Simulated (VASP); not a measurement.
# InP: G0W0 gap of a sheet against vacuum

How does the G0W0 gap of a single sheet of InP depend on the vacuum between its repeats?

Main program and level: VASP 6.6.1; PBE; plane waves and PAW (In_d, P), in the first sound run; inputs show where later runs differ.

## (1) The starting structure

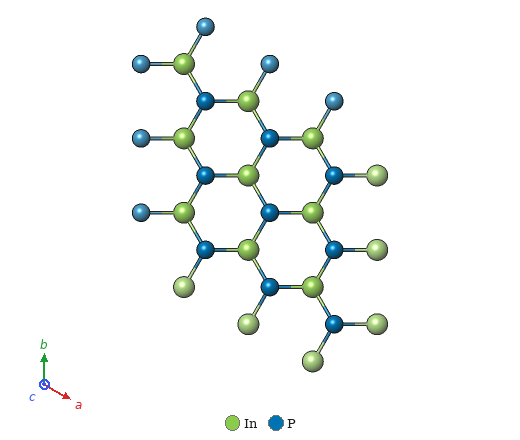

The cell as given, from above (indium green, phosphorus blue). 3×3×1 cells are drawn. Some periodic images of atoms are drawn too.

The cell holds 2 atoms: 1 In and 1 P. Cell: a = 3.998 Å, b = 3.998 Å, c = 8.000 Å, α = 90.0°, β = 90.0°, γ = 120.0°. Vacuum lies along c.

## (2) Relaxation

The atoms are relaxed first inside the given cell, which is kept (ISIF = 2), since band edges depend on the positions.

INCAR reads:

```
SYSTEM = InP
PREC = Accurate
ENCUT = 400
EDIFF = 1E-06
NELM = 100
ISMEAR = 0
SIGMA = 0.05
LREAL = .FALSE.
ALGO = Normal
GGA = PE
NBANDS = 15
LWAVE = .FALSE.
LCHARG = .FALSE.
KPAR = 4
IBRION = 2
NSW = 60
ISIF = 2
EDIFFG = -0.01
```

POSCAR reads:

```
InP
1.0
    3.9977842103      0.0000000000      0.0000000000
   -1.9988921052      3.4621826850      0.0000000000
    0.0000000000      0.0000000000      8.0000000000
In P
1 1
Direct
    0.3333333333      0.6666666667      0.4750000000
    0.6666666667      0.3333333333      0.5250000000
```

KPOINTS reads:

```
Automatic mesh
0
Gamma
6 6 1
0 0 0
```

PAW data sets: In_d and P (PBE family, release 64).

The run is started by

```
> mpirun -np 8 vasp_std
```

The program printed:

```text
[banner, memory and clock lines left out]
running    8 mpi-ranks, on    1 nodes
 distrk:  each k-point on    2 cores,    4 groups
 distr:  one band on    1 cores,    2 groups

 POSCAR found type information on POSCAR InP
 POSCAR found :  2 types and       2 ions
|                                                                             |
|           W    W    AA    RRRRR   N    N  II  N    N   GGGG   !!!           |
|           W    W   A  A   R    R  NN   N  II  NN   N  G    G  !!!           |
|           W    W  A    A  R    R  N N  N  II  N N  N  G       !!!           |
|           W WW W  AAAAAA  RRRRR   N  N N  II  N  N N  G  GGG   !            |
|           WW  WW  A    A  R   R   N   NN  II  N   NN  G    G                |
|           W    W  A    A  R    R  N    N  II  N    N   GGGG   !!!           |
|                                                                             |
|     For optimal performance we recommend to set                             |
|       NCORE = 2 up to number-of-cores-per-socket                            |
|     NCORE specifies how many cores store one orbital (NPAR=cpu/NCORE).      |
|     This setting can greatly improve the performance of VASP for DFT.       |
|     The default, NCORE=1 might be grossly inefficient on modern             |
|     multi-core architectures or massively parallel machines. Do your        |
|     Unfortunately you need to use the default for GW and RPA                |
|     calculations (for HF NCORE is supported but not extensively tested      |
|     yet).                                                                   |
|                                                                             |

 LDA part: xc-table for (Slater+PW92), standard interpolation
|                                                                             |
|           W    W    AA    RRRRR   N    N  II  N    N   GGGG   !!!           |
|           W    W   A  A   R    R  NN   N  II  NN   N  G    G  !!!           |
|           W    W  A    A  R    R  N N  N  II  N N  N  G       !!!           |
|           W WW W  AAAAAA  RRRRR   N  N N  II  N  N N  G  GGG   !            |
|           WW  WW  A    A  R   R   N   NN  II  N   NN  G    G                |
|           W    W  A    A  R    R  N    N  II  N    N   GGGG   !!!           |
|                                                                             |
|     The number of bands has been changed from the values supplied in        |
|     The orbitals not found in the WAVECAR file will be initialized with     |
|     random numbers, which is usually adequate. For correlated               |
|     calculations, however, you should redo the groundstate calculation.     |
|     I found NBANDS = 15. Now, NBANDS = 16.                                  |
|                                                                             |

 POSCAR, INCAR and KPOINTS ok, starting setup
 FFT: planning ... GRIDC
 FFT: planning ... GRID_SOFT
 FFT: planning ... GRID
 WAVECAR not read
 entering main loop
       N       E                     dE             d eps       ncg     rms          rms(c)
DAV:   1     0.115507342088E+03    0.11551E+03   -0.70925E+03   224   0.838E+02
DAV:   2     0.132306959027E+01   -0.11418E+03   -0.11027E+03   248   0.237E+02
DAV:   3    -0.777195365446E+01   -0.90950E+01   -0.90544E+01   320   0.792E+01
DAV:   4    -0.802472476110E+01   -0.25277E+00   -0.25273E+00   280   0.167E+01
DAV:   5    -0.803719152581E+01   -0.12467E-01   -0.12467E-01   384   0.291E+00    0.706E+00
DAV:   6    -0.731363926359E+01    0.72355E+00   -0.12688E+00   344   0.169E+01    0.411E+00
DAV:   7    -0.724124797881E+01    0.72391E-01   -0.50633E-01   296   0.493E+00    0.134E+00
DAV:   8    -0.723394522356E+01    0.73028E-02   -0.50670E-02   296   0.264E+00    0.786E-01
DAV:   9    -0.723156130447E+01    0.23839E-02   -0.78105E-03   312   0.764E-01    0.268E-01
DAV:  10    -0.723227754891E+01   -0.71624E-03   -0.13002E-03   304   0.341E-01    0.222E-01
DAV:  11    -0.723333846226E+01   -0.10609E-02   -0.14815E-03   248   0.312E-01    0.219E-01
DAV:  12    -0.723334723872E+01   -0.87765E-05   -0.13267E-04   272   0.119E-01    0.182E-01
DAV:  13    -0.723334428463E+01    0.29541E-05   -0.91258E-05   248   0.744E-02    0.765E-02
DAV:  14    -0.723339103895E+01   -0.46754E-04   -0.21137E-05   240   0.339E-02    0.249E-02
DAV:  15    -0.723341606340E+01   -0.25024E-04   -0.45592E-06   264   0.163E-02    0.214E-02
DAV:  16    -0.723341663679E+01   -0.57339E-06   -0.27510E-07   256   0.634E-03
   1 F= -.72334166E+01 E0= -.72334166E+01  d E =-.723342E+01
 curvature:   0.00 expect dE= 0.000E+00 dE for cont linesearch  0.000E+00
 trial: gam= 0.00000 g(F)=  0.278E-01 g(S)=  0.000E+00 ort = 0.000E+00 (trialstep = 0.100E+01)
 search vector abs. value=  0.278E-01
 bond charge predicted
       N       E                     dE             d eps       ncg     rms          rms(c)
DAV:   1    -0.725011772136E+01   -0.16702E-01   -0.38349E+00   248   0.118E+01    0.495E-01
DAV:   2    -0.726101018353E+01   -0.10892E-01   -0.11176E-01   376   0.277E+00    0.221E-01
DAV:   3    -0.726093511191E+01    0.75072E-04   -0.10869E-03   304   0.347E-01    0.175E-01
DAV:   4    -0.726087160325E+01    0.63509E-04   -0.17336E-04   328   0.146E-01    0.699E-02
DAV:   5    -0.726086657720E+01    0.50260E-05   -0.44883E-05   296   0.640E-02    0.203E-02
DAV:   6    -0.726086870336E+01   -0.21262E-05   -0.26138E-06   240   0.109E-02    0.121E-02
DAV:   7    -0.726087197573E+01   -0.32724E-05   -0.20399E-06   240   0.916E-03    0.249E-03
DAV:   8    -0.726087296140E+01   -0.98567E-06   -0.21034E-07   216   0.321E-03
   2 F= -.72608730E+01 E0= -.72608730E+01  d E =-.274563E-01
[...]
3 F= -.73284814E+01 E0= -.73284814E+01  d E =-.950648E-01
[...]
4 F= -.72837629E+01 E0= -.72837629E+01  d E =-.503463E-01
[...]
5 F= -.73474285E+01 E0= -.73474285E+01  d E =-.114012E+00
 curvature:  -0.30 expect dE=-0.168E-03 dE for cont linesearch -0.168E-03
 ZBRENT: interpolating
 opt :   6.3594  next Energy=    -7.348579 (dE=-0.115E+00)
 bond charge predicted
       N       E                     dE             d eps       ncg     rms          rms(c)
DAV:   1    -0.734550766827E+01    0.19202E-02   -0.10868E+00   256   0.616E+00    0.260E-01
DAV:   2    -0.734841844268E+01   -0.29108E-02   -0.30316E-02   328   0.147E+00    0.108E-01
DAV:   3    -0.734839883589E+01    0.19607E-04   -0.30992E-04   328   0.174E-01    0.835E-02
DAV:   4    -0.734838187092E+01    0.16965E-04   -0.46816E-05   312   0.740E-02    0.313E-02
DAV:   5    -0.734838038815E+01    0.14828E-05   -0.98249E-06   232   0.263E-02    0.101E-02
DAV:   6    -0.734838150895E+01   -0.11208E-05   -0.59788E-07   192   0.661E-03    0.425E-03
DAV:   7    -0.734838285289E+01   -0.13439E-05   -0.47753E-07   208   0.514E-03    0.105E-03
DAV:   8    -0.734838391245E+01   -0.10596E-05   -0.13840E-07   192   0.361E-03    0.711E-04
DAV:   9    -0.734838448449E+01   -0.57204E-06   -0.95336E-08   208   0.297E-03
   6 F= -.73483845E+01 E0= -.73483845E+01  d E =-.114968E+00
 curvature:  -2.06 expect dE=-0.110E-04 dE for cont linesearch -0.110E-04
 trial: gam= 0.00000 g(F)=  0.535E-05 g(S)=  0.000E+00 ort =-0.386E-03 (trialstep = 0.207E+01)
 search vector abs. value=  0.535E-05
 reached required accuracy - stopping structural energy minimisation
```

Elapsed: 16 s, on 8 MPI ranks of AMD EPYC 7R43, shared host; peak memory 1.3 GiB.

Lines that name or quote the potential files are left out of all logs, and their timing lines are given in words.

OUTCAR, selected parts (step 2):

```text
ion  position               nearest neighbor table
   1  0.333  0.667  0.475-   2 2.34   2 2.34   2 2.34
   2  0.667  0.333  0.525-   1 2.34   1 2.34   1 2.34

  LATTYP: Found a hexagonal cell.
 ALAT       =     3.9977842103
 C/A-ratio  =     2.0011085089

 Subroutine GETGRP returns: Found  6 space group operations
 (whereof  6 operations were pure point group operations)

The static configuration has the point symmetry C_3v.

 Found      7 irreducible k-points:

   k-points           NKPTS =      7   k-points in BZ     NKDIM =      7   number of bands    NBANDS=     16

   dimension x,y,z NGX =    28 NGY =   28 NGZ =   54
   dimension x,y,z NGXF=    56 NGYF=   56 NGZF=  108

   ENCUT  =  400.0 eV  29.40 Ry    5.42 a.u.   6.52  6.52 13.05*2*pi/ulx,y,z

   NELECT =      18.0000    total number of electrons

 k-points in reciprocal lattice and weights: Automatic mesh
   0.00000000  0.00000000  0.00000000       0.028
   0.16666667  0.00000000  0.00000000       0.167
   0.33333333 -0.00000000  0.00000000       0.167
   0.50000000  0.00000000  0.00000000       0.083
   0.16666667  0.16666667  0.00000000       0.167
   0.33333333  0.16666667  0.00000000       0.333
   0.33333333  0.33333333  0.00000000       0.056

 average (electrostatic) potential at core
       1-101.0222       2 -87.8572

 E-fermi :   0.0506

 k-point     1 :       0.0000    0.0000    0.0000
  band No.  band energies     occupation
    ...
      5     -14.2289      2.00000
      6     -10.9181      2.00000
      7      -3.0502      2.00000
      8      -0.2111      2.00000
      9      -0.2111      2.00000
     10       1.3317      0.00000
     11       2.8271      0.00000
     12       5.0161      0.00000
     13       5.0161      0.00000
     14       5.3102      0.00000
    ...

 k-point     2 :       0.1667    0.0000    0.0000
  band No.  band energies     occupation
    ...
      5     -14.2171      2.00000
      6     -10.6306      2.00000
      7      -3.0346      2.00000
      8      -1.7506      2.00000
      9      -0.6833      2.00000
     10       1.8396      0.00000
     11       3.4788      0.00000
     12       4.6858      0.00000
     13       5.5086      0.00000
     14       5.8790      0.00000
    ...

 k-point     3 :       0.3333   -0.0000    0.0000
  band No.  band energies     occupation
    ...
      5     -14.1829      2.00000
      6      -9.8624      2.00000
      7      -4.6181      2.00000
      8      -1.7298      2.00000
      9      -1.4055      2.00000
     10       1.8086      0.00000
     11       2.9649      0.00000
     12       4.6273      0.00000
     13       6.9764      0.00000
     14       7.1951      0.00000
    ...

  Total        3.2496435      3.2496435      0.1254991     -0.0000000      0.0000000      0.0000000
  in kB       47.0204718     47.0204718      1.8158994     -0.0000000      0.0000000      0.0000000
  external PRESSURE =      31.9522810 kB  Pullay stress =       0.0000000 kB

  energy-cutoff  :      400.00
  volume of cell :      110.73
      direct lattice vectors                 reciprocal lattice vectors
     3.997784210  0.000000000  0.000000000     0.250138564  0.144417567  0.000000000
    -1.998892105  3.462182685  0.000000000     0.000000000  0.288835134  0.000000000
     0.000000000  0.000000000  8.000000000     0.000000000  0.000000000  0.125000000

 POSITION                                       TOTAL-FORCE (eV/Angst)
 -----------------------------------------------------------------------------------
     -0.00000      2.30812      3.63527        -0.000000      0.000000      0.007447
      1.99889      1.15406      4.36473         0.000000     -0.000000     -0.007447
 -----------------------------------------------------------------------------------
    total drift:                                0.000000     -0.000001      0.000183

  FREE ENERGIE OF THE ION-ELECTRON SYSTEM (eV)
  ---------------------------------------------------
  free  energy   TOTEN  =        -7.3483844845 eV

  energy  without entropy=       -7.3483844845  energy(sigma->0) =       -7.34838448

 reached required accuracy - stopping structural energy minimisation

[... 3 further parts left out ...]
```

CONTCAR:

```
InP
   1.00000000000000
     3.9977842102999999    0.0000000000000000    0.0000000000000000
    -1.9988921051999999    3.4621826850000001    0.0000000000000000
     0.0000000000000000    0.0000000000000000    8.0000000000000000
  In              P
     1     1
Direct
     0.3333333332999970    0.6666666667000030    0.4544083064388278
     0.6666666667000030    0.3333333332999970    0.5455916935611723
```

The run keeps the 6 symmetry operations of its start, so it cannot find a distortion of lower symmetry.

The steps of the relaxation:

```csv
step,energy less that of the first step (eV),largest force (eV/Å)
1,0.0000,0.5370
2,-0.0275,0.5193
3,-0.0951,0.3120
4,-0.0503,0.7126
5,-0.1140,0.0761
6,-0.1150,0.0074
```

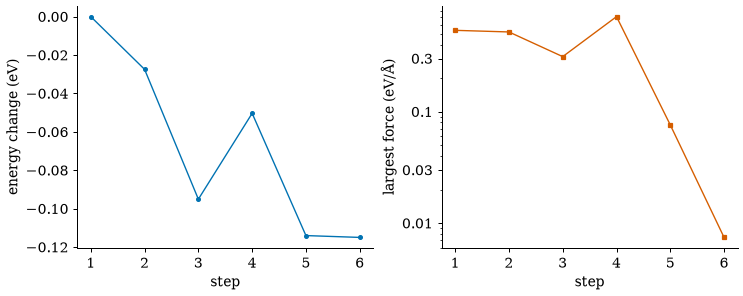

Energy and largest force along the relaxation.

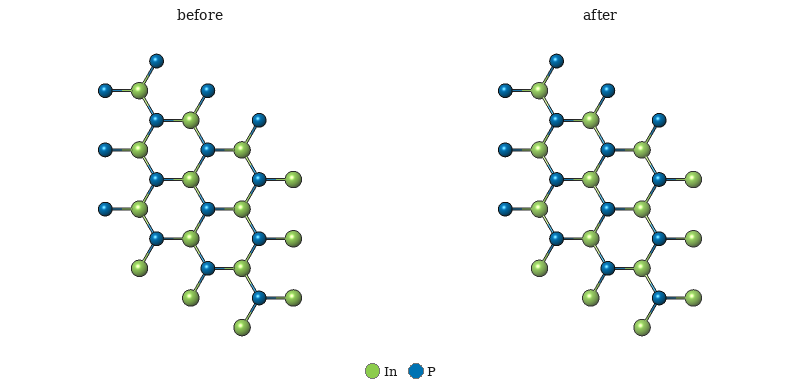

Before and after, at one scale.

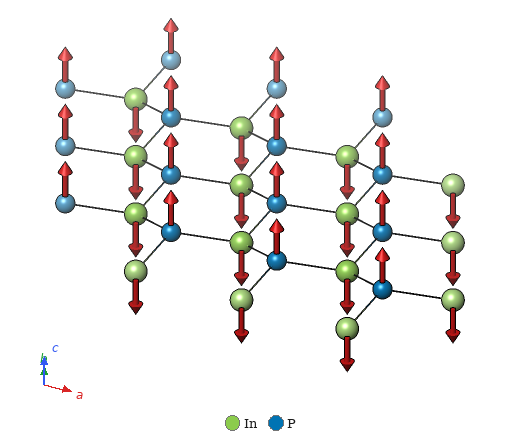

Displacements in the relaxation, exaggerated; the longest in the cell stands for 0.16 Å. 3×3×1 cells are drawn. Some periodic images of atoms are drawn too.

The atoms that moved most (Å):

```csv
atom,dx,dy,dz,length
In1,0.000,0.000,-0.165,0.165
P2,0.000,0.000,0.165,0.165
```

Final coordinates:

```xyz
2
Lattice="3.9978 0.0000 0.0000 -1.9989 3.4622 0.0000 0.0000 0.0000 8.0000" Properties=species:S:1:pos:R:3
In    0.0000    2.3081    3.6353
P     1.9989    1.1541    4.3647
```

Numbers from this step:

* free energy (TOTEN): -7.348 eV
* Fermi energy: 0.0506 eV

At PBE, with these data sets, the largest force is down to 0.0074 eV/Å. The lattice constant was typed and isn't relaxed: the sheet is compressed, by 3.8 N/m.

(Continued in part 2 of 5.)

[Lines on the potential files, build, host, timing and source positions are cut from VASP's logs without a mark.]

[Logs are printed without paths, hosts, clocks, repeated set-up lines and the standing remarks that a program may print on its own settings, such as how far it seeks lower states.]

[Hosts, paths, dates, database ids (printed as entryN), source tags and the programs' standing remarks are cut or masked in the printed files.]

[Pressures printed for these runs are not shown converged in the cutoff: they can be off by several GPa and have the wrong sign.]

[In band tables of VASP the shares of atoms and orbitals are scaled to a sum of 1 inside the atoms' spheres.]
